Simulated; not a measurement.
```xyz
10

Ge   -0.6563   -1.3674    0.5656
F     2.4505   -0.6409   -1.1126
N     0.1841   -0.0385   -0.0861
C    -0.3040    1.3163   -0.0772
H     1.5980   -0.3730   -0.7340
H    -0.0027   -2.7374    0.4757
H    -2.0333   -1.2604    1.2381
H     0.4135    1.9584    0.4454
H    -1.2868    1.4544    0.3908
H    -0.3630    1.6886   -1.1057
```

The product side of a reaction path; geometry: PBE0-D4/def2-TZVP.

The calculation used RKS PBE0-D4/def2-TZVPP.

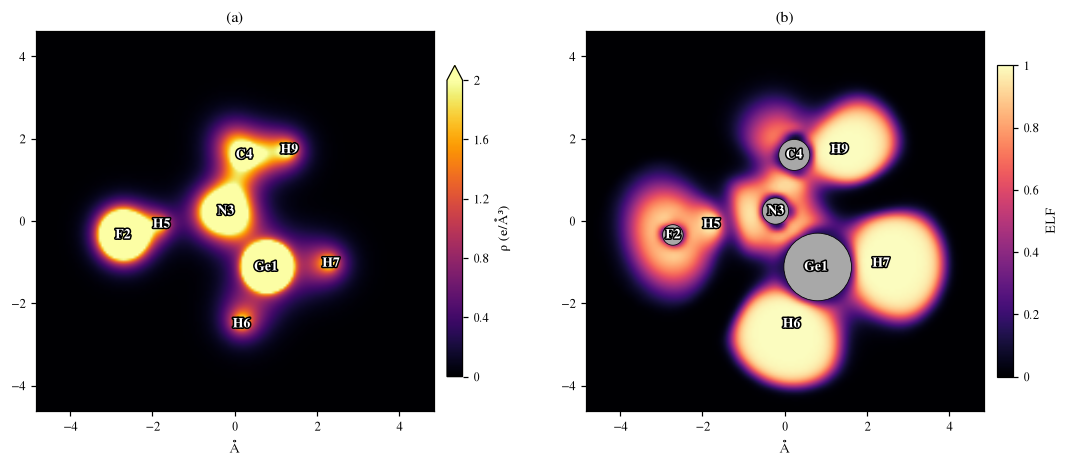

CH₅GeN···HF. (a) total electron density; (b) ELF on the plane of atoms N3, C4 and H9. Grey discs cover the atomic cores in the ELF map.

Q: What do the fields say about this system?

A:
- The section cuts through Ge, F, N, C and H sites.
- N3···H5 (1.59 Å): the density falls to about 0.47 e/Å³ on the way; the ELF peaks at about 0.95 between the atoms (a closed-shell contact with the geometry of a hydrogen bond).
- C–N (1.44 Å): ρ is about 2 e/Å³ halfway; the ELF peaks at about 0.90 between the atoms: localised, covalent bonding.
- Ge–N (1.70 Å): ρ is about 1.2 e/Å³ halfway; the ELF peaks at about 0.85 in the valence shell of N, 0.6 Å from its nucleus, and is about 0.40 at the midpoint.
- F–H (0.97 Å): ρ is about 4.3 e/Å³ halfway; the ELF climbs to about 1 towards the hydrogen, as it does in any bond to H: a covalent bond by its length.
- C–H (1.10 Å): ρ is about 2 e/Å³ halfway; the ELF climbs to about 1 towards the hydrogen; an ordinary covalent bond to hydrogen.
- The ELF also peaks beside F2, away from the bonds: lone-pair regions.

The PBE0-D4/def2-TZVPP run behind this (10 atoms in its input) needed 2.4 s of wall time on 4 threads of Arm Neoverse V1. The command was `dft run in.yaml --threads 4 --pin off --events-out ev --progress --plain --max-ram 9574MiB`. The host was shared, and the program was a development build.
